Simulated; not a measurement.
**Geometry relaxation of Al4BrN4 (part 1 of 2)**

System: Al4BrN4 (slab, 9 atoms in the cell).
Method: DFT PBE+D3(BJ), scalar-relativistic, plane waves, PAW, PAW set soft_1, spin-polarised.

The input holds or restrains some coordinates. Forces given for the steps count only the free coordinates. Figures and captions count atoms from 1; the log counts them from 0 in places.

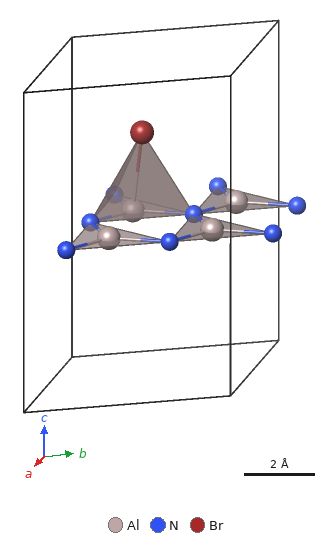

Figure 1. The input geometry (polyhedral view of the cell of the calculation, with the vacuum cut short, seen slightly off an axis; polyhedra are completed across the faces of the cell). An atom can appear more than once, as a periodic image.

Input:
```yaml
crystal:
  lattice:
    - [6.2421699915, 1.0e-10, 0.0]
    - [-3.1210849958, 5.4058777873, 0.0]
    - [0.0, 0.0, 15.5]
  atoms:
    - { symbol: Al, position: [0.1666666667, 0.3333333333, 0.2580645161] }
    - { symbol: Al, position: [0.1666666667, 0.8333333333, 0.2580645161] }
    - { symbol: Al, position: [0.6666666667, 0.3333333333, 0.2580645161] }
    - { symbol: Al, position: [0.6666666667, 0.8333333333, 0.2580645161] }
    - { symbol: "N", position: [0.3333333333, 0.1666666667, 0.2580645161] }
    - { symbol: "N", position: [0.3333333333, 0.6666666667, 0.2580645161] }
    - { symbol: "N", position: [0.8333333333, 0.1666666667, 0.2580645161] }
    - { symbol: "N", position: [0.8333333333, 0.6666666667, 0.2580645161] }
    - { symbol: Br, position: [0.3333333333, 0.4166666667, 0.423690874], spin: 1.0 }
basis:
  ecutwfc: 420
kpoints:
  mp_grid: { grid: [6, 6, 1] }
hamiltonian:
  xc: pbe
  pseudopotentials: { kind: paw, paw: { folder: soft_1 } }
  dispersion: d3bj
scf:
  occupations: { method: gaussian, width: 0.05 }
output:
  forces: true
  eigenvalues: true
  populations: true
magnetization:
  spin_polarized: true
relax:
  adjacent_minimum: "off"
  f_tol: 0.025
  max_steps: 16
  constraints: [{ sites: [0, 1, 2, 3, 4, 5, 6, 7] }, { sites: [8], fix: xy }]
efield:
  axis: 3
  dipole_correction: true
  ramp_width: 0.04
```

Run on 1 thread of Intel Xeon (Sapphire Rapids), 32 GiB of memory available, shared host.

Run as:
```bash
dft run input.yaml --threads 1 --pin off --max-ram 3072MiB --backend cpu --events-out ev --progress --plain --runs-dir out
```

The program's output:
```
Engine: dft, x86_64-unknown-linux-gnu
Pseudopotentials: kind: paw
Pseudopotential: Al, paw, valence charge 3, recommended cutoff 420 eV (normal), [file]
Pseudopotential: N, paw, valence charge 5, recommended cutoff 420 eV (normal), [file]
Pseudopotential: Br, paw, valence charge 7, recommended cutoff 420 eV (normal), [file]
Functional definition: PBE
  parameter kappa = 0.804
  parameter beta = 0.06672455060314922
  exchange = pbe_x(kappa = kappa, mu = beta*pi^2/3)
  correlation = pbe_c(beta = beta)
Crystal: 9 atoms, lattice volume = 523.038 Å³
Basis set: ecut = 420 eV, 10251 PW (Γ), exchange–correlation on 90×90×216 points (8 copies of the dense FFT grid, shifted against one another)
Bands: 29, of which v1, the nominal top of the filled ones, is band 20 counted from 1 (19 counted from 0)
Symmetry: 2 space group operations
k-points: 13 of 36 (time reversal used)
Non-local potential: Al, projectors of the file, l = 0: 2, l = 1: 2, l = 2: 1
Non-local potential: N, projectors of the file, l = 0: 2, l = 1: 2, l = 2: 1
Non-local potential: Br, projectors of the file, l = 0: 2, l = 1: 2, l = 2: 2
PAW form: soft (Blöchl's): semilocal exchange-correlation on the pseudo side does not see the compensation charge
PAW one-centre angular grid: Al, 110 points (default); XC on 64 Gauss nodes
PAW one-centre angular grid: N, 110 points (default); XC on 64 Gauss nodes
PAW one-centre angular grid: Br, 110 points (default); XC on 64 Gauss nodes
Initial density: superposition of atomic densities (neutral atoms: chi_scale 0, normalization atom)
Starting moments: Σ|m| = 1 μB on 1 of 9 sites
Initial wavefunctions: pseudopotential atomic-orbital guess
Functional: x = pbe(κ = 0.804, μ = 0.2195149727645171), c = pbe(β = 0.06672455060314922)
SCF iter   1: F=—  HF=-6491.896584 eV  |F-HF|=—  |Δ(HF+E_count)|=         —  Δρ=4.34e-2 (↑4.28e-2 ↓4.34e-2)  dr2=5.48e1  dr2_m=1.16e-1  M=1.000 μB ∫|m|=1.050 μB  β_m=0.30  ethr=3.10e-3  p=-0.000 e·Å  D=-1.09e-7 V/Å  ΔV_dip=0.00 eV  dr2_dipole=9.94e-2  V_vac-E_F(+/−)=7.94/7.94 eV  ⟨swp⟩=9.1  Hψ=4560  notcnv=0  defer=9
efield: sawtooth ramp at fractional position 0.8209 (placed from the atoms, in the widest stretch of the axis that holds none; the zero of the levels goes with the place), width 0.0400; the density the first Hamiltonian is built on has a dipole p = -0.000 e·Å; the dipole correction subtracts the counter field D = -1.09e-7 V/Å, which shifts the + side's vacuum level by +0.00 eV against the − side's; the planar-averaged density in the ramp window peaks in size at 1.9e-6 e/Å³
preconditioner: auto → Resta (q_TF=auto, 1.770 Å⁻¹)  ε∞=1.7  [insulator: Δε(μ)=0.145 eV  Ē_g=10.574 eV  σ=0.050 eV  W_gap=0.96  n_scr=50 (ndim 8)  ℏωp=9.0 eV  f_vac=0.600  D(μ)=0.99/eV (n_scr^D=2)  ε∞_Penn≈1.7  vacuum switching on, ρ_ref=8.1e-3 e/Å³]
spin=Collinear: Resta preconditioning applied to the charge; magnetization (m = ρ↑ − ρ↓) channel mixes plain (no charge-response kernel on spin).
SCF iter   2: F=—  HF=-6477.738262 eV  |F-HF|=—  |Δ(HF+E_count)|=    1.42e1  Δρ=1.55e-2 (↑1.29e-2 ↓1.55e-2)  dr2=4.67e0  dr2_m=1.71e-1  M=0.997 μB ∫|m|=1.019 μB  β_m=0.30  ethr=3.10e-3  p=0.134 e·Å  D=4.62e-2 V/Å  ΔV_dip=-0.72 eV  dr2_dipole=2.73e-1  V_vac-E_F(+/−)=7.01/7.72 eV  ⟨swp⟩=3.8  Hψ=2272  notcnv=0  defer=53  κ⁻¹=1.0e0(r=1)
SCF iter   3: F=—  HF=-6476.732655 eV  |F-HF|=—  |Δ(HF+E_count)|=    1.01e0  Δρ=9.28e-3 (↑8.66e-3 ↓9.28e-3)  dr2=1.22e0  dr2_m=4.14e-2  M=1.000 μB ∫|m|=1.027 μB  β_m=0.30  ethr=3.10e-3  p=-0.155 e·Å  D=-5.36e-2 V/Å  ΔV_dip=0.83 eV  dr2_dipole=1.03e-3  V_vac-E_F(+/−)=6.97/6.14 eV  ⟨swp⟩=3.0  Hψ=1625  notcnv=0  defer=79  κ⁻¹=5.7e-2(r=2)
SCF iter   4: F=—  HF=-6476.538311 eV  |F-HF|=—  |Δ(HF+E_count)|=   1.94e-1  Δρ=7.49e-3 (↑5.54e-3 ↓7.49e-3)  dr2=4.39e-1  dr2_m=4.31e-2  M=1.000 μB ∫|m|=1.031 μB  β_m=0.30  ethr=3.10e-3  p=-0.200 e·Å  D=-6.91e-2 V/Å  ΔV_dip=1.07 eV  dr2_dipole=1.26e-2  V_vac-E_F(+/−)=6.72/5.65 eV  ⟨swp⟩=1.7  Hψ=1001  notcnv=0  defer=70  κ⁻¹=4.8e-3(r=3)
SCF iter   5: F=—  HF=-6476.484441 eV  |F-HF|=—  |Δ(HF+E_count)|=   5.39e-2  Δρ=2.43e-3 (↑2.43e-3 ↓1.43e-3)  dr2=8.32e-2  dr2_m=1.21e-2  M=1.000 μB ∫|m|=1.042 μB  β_m=1.00  ethr=1.13e-3  p=-0.336 e·Å  D=-1.16e-1 V/Å  ΔV_dip=1.80 eV  dr2_dipole=1.09e-2  V_vac-E_F(+/−)=6.69/4.89 eV  ⟨swp⟩=4.7  Hψ=1488  notcnv=0  defer=75  κ⁻¹=2.5e-4(r=4)
SCF iter   6: F=—  HF=-6476.493189 eV  |F-HF|=—  |Δ(HF+E_count)|=   8.75e-3  Δρ=1.69e-3 (↑8.70e-4 ↓1.69e-3)  dr2=1.49e-2  dr2_m=6.71e-3  M=1.000 μB ∫|m|=1.052 μB  β_m=0.30  ethr=2.13e-4  p=-0.305 e·Å  D=-1.05e-1 V/Å  ΔV_dip=1.63 eV  dr2_dipole=2.46e-3  V_vac-E_F(+/−)=6.59/4.96 eV  ⟨swp⟩=3.5  Hψ=1277  notcnv=0  defer=78  κ⁻¹=2.3e-4(r=5)
SCF iter   7: F=—  HF=-6476.496468 eV  |F-HF|=—  |Δ(HF+E_count)|=   3.28e-3  Δρ=1.01e-3 (↑7.29e-4 ↓1.01e-3)  dr2=3.90e-3  dr2_m=3.14e-3  M=1.000 μB ∫|m|=1.057 μB  β_m=1.00  ethr=3.82e-5  p=-0.320 e·Å  D=-1.11e-1 V/Å  ΔV_dip=1.72 eV  dr2_dipole=5.77e-4  V_vac-E_F(+/−)=6.63/4.91 eV  ⟨swp⟩=2.2  Hψ=969  notcnv=0  defer=71  κ⁻¹=5.2e-6(r=6)
SCF iter   8: F=—  HF=-6476.499089 eV  |F-HF|=—  |Δ(HF+E_count)|=   2.62e-3  Δρ=2.18e-4 (↑1.49e-4 ↓2.18e-4)  dr2=2.49e-4  dr2_m=1.18e-4  M=1.000 μB ∫|m|=1.066 μB  β_m=1.00  ethr=1.00e-5  p=-0.339 e·Å  D=-1.17e-1 V/Å  ΔV_dip=1.82 eV  dr2_dipole=2.28e-5  V_vac-E_F(+/−)=6.68/4.86 eV  ⟨swp⟩=2.4  Hψ=1353  notcnv=0  defer=71  κ⁻¹=1.8e-7(r=7)
SCF iter   9: F=—  HF=-6476.499682 eV  |F-HF|=—  |Δ(HF+E_count)|=   5.94e-4  Δρ=1.02e-4 (↑1.02e-4 ↓6.39e-5)  dr2=1.71e-4  dr2_m=9.74e-6  M=1.000 μB ∫|m|=1.069 μB  β_m=1.00  ethr=6.39e-7  p=-0.337 e·Å  D=-1.16e-1 V/Å  ΔV_dip=1.80 eV  dr2_dipole=2.55e-6  V_vac-E_F(+/−)=6.67/4.86 eV  ⟨swp⟩=2.0  Hψ=1191  notcnv=0  defer=72  κ⁻¹=3.0e-8(r=8)
SCF iter  10: F=—  HF=-6476.499962 eV  |F-HF|=—  |Δ(HF+E_count)|=   2.79e-4  Δρ=4.54e-5 (↑4.54e-5 ↓3.36e-5)  dr2=2.95e-5  dr2_m=4.19e-6  M=1.000 μB ∫|m|=1.070 μB  β_m=1.20  ethr=4.38e-7  p=-0.337 e·Å  D=-1.17e-1 V/Å  ΔV_dip=1.81 eV  dr2_dipole=2.94e-6  V_vac-E_F(+/−)=6.66/4.86 eV  ⟨swp⟩=2.0  Hψ=1122  notcnv=0  defer=72
Mixer restart at iter 10: flushing history
spin-set hold released at iteration 10 (site moments contracting): the magnetisation degrees of freedom join the quasi-Newton model from the next iteration; the mixer history was flushed
SCF iter  11: F=—  HF=-6476.500125 eV  |F-HF|=—  |Δ(HF+E_count)|=   1.63e-4  Δρ=4.45e-5 (↑1.66e-5 ↓4.45e-5)  dr2=2.17e-5  dr2_m=3.20e-6  M=1.000 μB ∫|m|=1.070 μB  β_m=1.20  ethr=4.01e-8  p=-0.336 e·Å  D=-1.16e-1 V/Å  ΔV_dip=1.80 eV  dr2_dipole=3.32e-6  V_vac-E_F(+/−)=6.66/4.86 eV  ⟨swp⟩=18.2  Hψ=5240  notcnv=0  κ⁻¹=1.0e0(r=1)
density mixer auto → broyden: gapped, with many states about μ (density of states about μ 0.82 of a free-electron gas's, 50 screened modes)
SCF iter  12: F=—  HF=-6476.500174 eV  |F-HF|=—  |Δ(HF+E_count)|=   4.95e-5  Δρ=2.22e-5 (↑1.30e-5 ↓2.22e-5)  dr2=7.20e-6  dr2_m=5.45e-7  M=1.000 μB ∫|m|=1.071 μB  β_m=1.20  ethr=4.01e-8  p=-0.337 e·Å  D=-1.17e-1 V/Å  ΔV_dip=1.81 eV  dr2_dipole=7.27e-7  V_vac-E_F(+/−)=6.66/4.86 eV  ⟨swp⟩=5.0  Hψ=2658  notcnv=0  κ⁻¹=1.6e-2(r=2)
SCF iter  13: F=—  HF=-6476.500267 eV  |F-HF|=—  |Δ(HF+E_count)|=   9.26e-5  Δρ=9.02e-6 (↑9.02e-6 ↓6.04e-6)  dr2=1.04e-6  dr2_m=5.26e-8  M=1.000 μB ∫|m|=1.071 μB  β_m=1.20  ethr=1.85e-8  p=-0.337 e·Å  D=-1.17e-1 V/Å  ΔV_dip=1.81 eV  dr2_dipole=2.52e-8  V_vac-E_F(+/−)=6.66/4.85 eV  ⟨swp⟩=7.4  Hψ=3264  notcnv=0  κ⁻¹=4.9e-3(r=3)
SCF iter  14: F=-6476.500319 eV  HF=-6476.500310 eV  |F-HF|=9.11e-6  |Δ(HF+E_count)|=   4.31e-5  Δρ=8.02e-6 (↑3.05e-6 ↓8.02e-6)  dr2=4.52e-7  dr2_m=6.82e-8  M=1.000 μB ∫|m|=1.072 μB  ethr=2.67e-9  p=-0.337 e·Å  D=-1.17e-1 V/Å  ΔV_dip=1.81 eV  dr2_dipole=1.35e-8  V_vac-E_F(+/−)=6.66/4.85 eV  ⟨swp⟩=6.8  Hψ=2814  notcnv=0
SCF 1 converged in 14 iterations: F = -6476.500319 eV  dr2 = 4.52e-7
  greatest PAW one-centre occupation: 0.922 electrons in one spin orbital (limit 2), on the Br atom at site 8 (counted from 0), in its partial waves of l = 0
relax step   1: F+E_penalty+E_count = -6476.50031908 eV  Δ(F+E_penalty+E_count) = +0.000e0 eV  max|allowed force component| = 4.713e-3 eV/Å  Δτ_max = 0.0000 Å  (14 SCF iters, dr2 threshold 1.56e-5 eV, accepted)
Initial density: handed on by an earlier stage of this run
Starting moments: Σ|m| = 1 μB on 1 of 9 sites; this step starts from the density that it was given
Initial wavefunctions: those handed on with the density
iter 1 solved again at ethr=1.16e-9 eV; its pass at ethr=3.10e-3 eV (dr2=4.54e-7 eV) is discarded
```

The PBE+D3(BJ) relaxation behind this (9 atoms in its input) took 72 s of wall time on one thread of Intel Xeon Platinum 8488C (Sapphire Rapids). The machine was shared, and the program was a development build.
